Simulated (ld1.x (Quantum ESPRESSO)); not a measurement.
# A PAW potential for osmium, from input to tests

Task: generate the file, and judge it by its errors in other configurations, its logarithmic derivatives, its ghosts and its cutoff.

Method: ld1.x (Quantum ESPRESSO) 7.5, PBE, scalar-relativistic.

## Step 1: The atom and the settings

The settings as typed:

- element: osmium (Os, Z = 76)
- type: PAW
- frozen core: [Kr] 4d10
- valence charge: 30
- reference configuration: 4f14 5s2 5p6 5d6 6s2 6p0
- partial waves: 5s (bound): rcut 1.35, rcutus 1.80 bohr; 6s (bound): rcut 1.35, rcutus 1.80 bohr; 5p (bound): rcut 1.90, rcutus 2.15 bohr; 6p (bound, empty): rcut 1.90, rcutus 2.15 bohr; 5d (bound): rcut 2.15, rcutus 2.60 bohr; 5d channel at 0.05 Ry: rcut 2.15, rcutus 2.60 bohr; 4f (bound): rcut 0.70, rcutus 0.95 bohr; 4f channel at 0.1 Ry: rcut 0.70, rcutus 0.95 bohr
- local potential: all-electron potential smoothed inside 0.75 bohr (lloc = -1)
- core correction: not asked for
- augmentation charge: BESSEL, radius 0.80 bohr

The nodes and maxima of the atom's own shells, from an earlier all-electron run, set the scale for the radii.

All-electron outer shells of the reference configuration (PBE, scalar-relativistic, ld1.x):

| shell | level (eV) | outermost node (bohr) | outermost maximum (bohr) |
| --- | --- | --- | --- |
| 4p | -471.68 | 0.23 | 0.42 |
| 4d | -272.86 | 0.21 | 0.44 |
| 5s | -91.55 | 0.51 | 0.91 |
| 4f | -51.98 | – | 0.40 |
| 5p | -50.84 | 0.55 | 1.03 |
| 5d | -6.25 | 0.60 | 1.36 |
| 6s | -6.15 | 1.20 | 2.48 |
| 6p | -1.27 | 1.44 | 3.56 |

## Step 2: The generation run

File Os.in:

```
 &input
   title='Os', zed=76., rel=1, dft='PBE', iswitch=3,
   config='[Xe] 4f14 5d6 6s2 6p0',
   nld=4, rlderiv=2.85, eminld=-9.0, emaxld=5.0, deld=0.04
 /
 &inputp
   pseudotype=3, lpaw=.true., tm=.true., lloc=-1, rcloc=0.75,
   nlcc=.false.,
   which_augfun='BESSEL', rmatch_augfun=0.80,
   file_pseudopw='Os.UPF', file_wfcaegen='ae.wfc', file_wfcncgen='nc.wfc', file_beta='beta', file_chi='chi', file_wfcusgen='us.wfc'
 /
8
5S  1  0   2.00   0.00  1.35  1.80  0.0
6S  2  0   2.00   0.00  1.35  1.80  0.0
5P  2  1   6.00   0.00  1.90  2.15  0.0
6P  3  1   0.00   0.00  1.90  2.15  0.0
5D  3  2   6.00   0.00  2.15  2.60  0.0
5D  3  2   0.00   0.05  2.15  2.60  0.0
4F  4  3  14.00   0.00  0.70  0.95  0.0
4F  4  3   0.00   0.10  0.70  0.95  0.0
 &test
   configts(1)='4f14 5s2 5p6 5d6 6s2 6p0'
 /
```

On the command line:

```console
$ ld1.x < Os.in > Os.out
```

What the program wrote to Os.out (without the banner and most projector matrices):

```text
     Program LD1 v.7.5
     --------------------------- All-electron run ----------------------------

     Os
     scalar relativistic calculation

     atomic number is 76.00
     dft =PBE   lsd =0 sic =0 latt =0  beta=0.20 tr2=1.0E-14
     Exchange-correlation= PBE
                           (   1   4   3   4   0   0   0)
     mesh =1275 r(mesh) =  98.91557 a.u. xmin = -7.00 dx = 0.01250
     1 Ry =  13.60569312 eV, c = 137.03599908

     n l     nl                  e(Ry)          e(Ha)          e(eV)
     1 0     1S 1( 2.00)     -5430.1462     -2715.0731    -73880.9027
     2 0     2S 1( 2.00)      -945.6987      -472.8494    -12866.8869
     2 1     2P 1( 6.00)      -823.3600      -411.6800    -11202.3830
     3 0     3S 1( 2.00)      -220.0785      -110.0393     -2994.3208
     3 1     3P 1( 6.00)      -184.1637       -92.0819     -2505.6750
     4 0     4S 1( 2.00)       -46.4449       -23.2225      -631.9155
     4 1     4P 1( 6.00)       -34.6678       -17.3339      -471.6795
     3 2     3D 1(10.00)      -144.0773       -72.0387     -1960.2717
     5 0     5S 1( 2.00)        -6.7289        -3.3645       -91.5514
     5 1     5P 1( 6.00)        -3.7366        -1.8683       -50.8392
     4 2     4D 1(10.00)       -20.0549       -10.0275      -272.8609
     4 3     4F 1(14.00)        -3.8204        -1.9102       -51.9789
     5 2     5D 1( 6.00)        -0.4597        -0.2299        -6.2549
     6 0     6S 1( 2.00)        -0.4518        -0.2259        -6.1465
     6 1     6P 1( 0.00)        -0.0933        -0.0466        -1.2693

     final scf error:  2.4E-15 reached in  25 iterations

     Etot =  -34507.716204 Ry,  -17253.858102 Ha, -469501.397054 eV

     Ekin =   38256.971299 Ry,   19128.485650 Ha,  520512.611316 eV
     Encl =  -85532.524044 Ry,  -42766.262022 Ha,-1163729.274172 eV
     Eh   =   13444.156886 Ry,    6722.078443 Ha,  182917.072883 eV
     Exc  =    -676.320346 Ry,    -338.160173 Ha,   -9201.807080 eV

     normalization and overlap integrals

     s(1S/1S) =  1.000000  <r> =   0.0177  <r2> =    0.0004  r(max) =   0.0110
     s(2S/2S) =  1.000000  <r> =   0.0749  <r2> =    0.0066  r(max) =   0.0636
     s(2P/2P) =  1.000000  <r> =   0.0673  <r2> =    0.0055  r(max) =   0.0520
     s(3S/3S) =  1.000000  <r> =   0.1939  <r2> =    0.0430  r(max) =   0.1794
     s(3P/3P) =  1.000000  <r> =   0.1945  <r2> =    0.0439  r(max) =   0.1772
     s(4S/4S) =  1.000000  <r> =   0.4318  <r2> =    0.2104  r(max) =   0.4042
     s(4P/4P) =  1.000000  <r> =   0.4594  <r2> =    0.2400  r(max) =   0.4250
     s(3D/3D) =  1.000000  <r> =   0.1762  <r2> =    0.0364  r(max) =   0.1450
     s(5S/5S) =  1.000000  <r> =   1.0059  <r2> =    1.1360  r(max) =   0.9110
     s(5P/5P) =  1.000000  <r> =   1.1696  <r2> =    1.5498  r(max) =   1.0323
     s(4D/4D) =  1.000000  <r> =   0.4890  <r2> =    0.2767  r(max) =   0.4357
     s(4F/4F) =  1.000000  <r> =   0.5565  <r2> =    0.3822  r(max) =   0.4042
     s(5D/5D) =  1.000000  <r> =   1.8168  <r2> =    3.9997  r(max) =   1.3590
     s(6S/6S) =  1.000000  <r> =   2.9803  <r2> =   10.1824  r(max) =   2.4763
     s(6P/6P) =  1.000000  <r> =   4.6965  <r2> =   26.2011  r(max) =   3.5582

     ------------------------ End of All-electron run ------------------------

     --------------------- Generating PAW atomic setup --------------------

      Generating local potential from pseudized AE potential:
      Matching radius rcloc =   0.7500

      Local pseudo, rcloc= 0.755 Estimated cut-off energy=    43.29 Ry

      Computing core charge for PAW:

       r > 0.29 : true rho core
       r < 0.29 : rho core = a sin(br)/r    a= 184.92  b=   7.32

      Integrated core pseudo-charge :  24.31
      Wfc-us  5S rcutus= 1.812  Estimated cut-off energy=    17.42 Ry
      Wfc-us  6S rcutus= 1.812  Estimated cut-off energy=    35.40 Ry
      Wfc-us  5P rcutus= 2.158  Estimated cut-off energy=    18.94 Ry
      Wfc-us  6P rcutus= 2.158  Estimated cut-off energy=    35.39 Ry
      Wfc-us  5D rcutus= 2.571  Estimated cut-off energy=    17.84 Ry
      Wfc-us  5D rcutus= 2.571  Estimated cut-off energy=    25.14 Ry
      Wfc-us  4F rcutus= 0.946  Estimated cut-off energy=   180.11 Ry
      Wfc-us  4F rcutus= 0.946  Estimated cut-off energy=   288.87 Ry

     Required augmentation: BESSEL   radius:    0.800000
     Suggested rho cutoff for augmentation: 239.20 Ry

     Estimated PAW energy =-1482.712946 Ryd

     The PAW screened D coefficients
    26.63303    21.63348     0.00000     0.00000     0.00000     0.00000
     0.00000     0.00000
    21.63348    16.12300     0.00000     0.00000     0.00000     0.00000
     0.00000     0.00000
     0.00000     0.00000     0.63646     3.65951     0.00000     0.00000
     0.00000     0.00000
     0.00000     0.00000     3.65951     3.64671     0.00000     0.00000
     0.00000     0.00000
     0.00000     0.00000     0.00000     0.00000    -0.12807     0.03840
     0.00000     0.00000
     0.00000     0.00000     0.00000     0.00000     0.03840     0.08612
     0.00000     0.00000
     0.00000     0.00000     0.00000     0.00000     0.00000     0.00000
    -5.76123    -3.09187
     0.00000     0.00000     0.00000     0.00000     0.00000     0.00000
    -3.09187    -4.33357

     The PAW descreened D coefficients (US)
     4.17697   -12.95371     0.00000     0.00000     0.00000     0.00000
     0.00000     0.00000
   -12.95371   -10.39591     0.00000     0.00000     0.00000     0.00000
     0.00000     0.00000
     0.00000     0.00000    39.85815   -15.22051     0.00000     0.00000
     0.00000     0.00000
     0.00000     0.00000   -15.22051   -17.69683     0.00000     0.00000
     0.00000     0.00000
     0.00000     0.00000     0.00000     0.00000    34.27144    19.33232
     0.00000     0.00000
     0.00000     0.00000     0.00000     0.00000    19.33232    10.79096
     0.00000     0.00000
     0.00000     0.00000     0.00000     0.00000     0.00000     0.00000
    42.41014    17.44837
     0.00000     0.00000     0.00000     0.00000     0.00000     0.00000
    17.44837     1.64424

     ------------------- End of pseudopotential generation -------------------

     [... the all-electron block is printed once more ...]


     Computing logarithmic derivative in   2.85918
     Computing logarithmic derivative in   2.85918
     Computing the partial wave expansion
     R is outside the sphere for l=    0 j= 0.00
     R is outside the sphere for l=    0 j= 0.00
     R is outside the sphere for l=    1 j= 0.00
     R is outside the sphere for l=    1 j= 0.00
     R is outside the sphere for l=    2 j= 0.00
     R is outside the sphere for l=    2 j= 0.00
     R is outside the sphere for l=    3 j= 0.00
     R is outside the sphere for l=    3 j= 0.00

     ---------------------- Testing the pseudopotential ----------------------

     Os
     scalar relativistic calculation

     atomic number is 76.00   valence charge is 30.00
     dft = SLA  PW   PBX  PBC   lsd =0 sic =0 latt =0  beta=0.20 tr2=1.0E-14
     mesh =1275 r(mesh) =  98.91557 xmin = -7.00 dx = 0.01250

     n l     nl             e AE (Ry)        e PS (Ry)    De AE-PS (Ry)
     4 3     4F   1(14.00)       -3.82038       -3.82032       -0.00005
     1 0     5S   1( 2.00)       -6.72891       -6.72888       -0.00003
     2 1     5P   1( 6.00)       -3.73661       -3.73658       -0.00003
     3 2     5D   1( 6.00)       -0.45972       -0.45971       -0.00001
     2 0     6S   1( 2.00)       -0.45176       -0.45176        0.00000
     3 1     6P   1( 0.00)       -0.09329       -0.09330        0.00000

     eps = 2.9E-15  iter = 10

     Etot =  -34507.716204 Ry,  -17253.858102 Ha, -469501.397054 eV
     Etotps = -1482.713201 Ry,    -741.356601 Ha,  -20173.340807 eV

     Ekin =    1500.636988 Ry,     750.318494 Ha,   20417.206347 eV
     Encl =   -3133.019616 Ry,   -1566.509808 Ha,  -42626.903449 eV
     Ehrt =     825.989963 Ry,     412.994981 Ha,   11238.165956 eV
     Ecxc =    -676.320536 Ry,    -338.160268 Ha,   -9201.809661 eV

     ---------------------- End of pseudopotential test ----------------------
```

It took 2.6 s on 1 thread of Neoverse-V2, shared host. This counts the later configuration tests of the new file too.

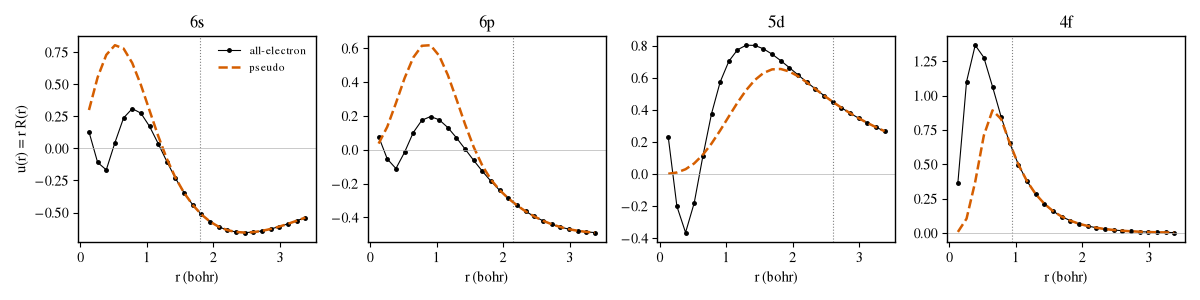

Bound waves of the atom and their pseudo partners (6s, 6p, 5d, 4f), with the matching radii dotted. The curves join 26 sampled radii, too few to resolve the innermost nodes.

[end of part 1 of 2]
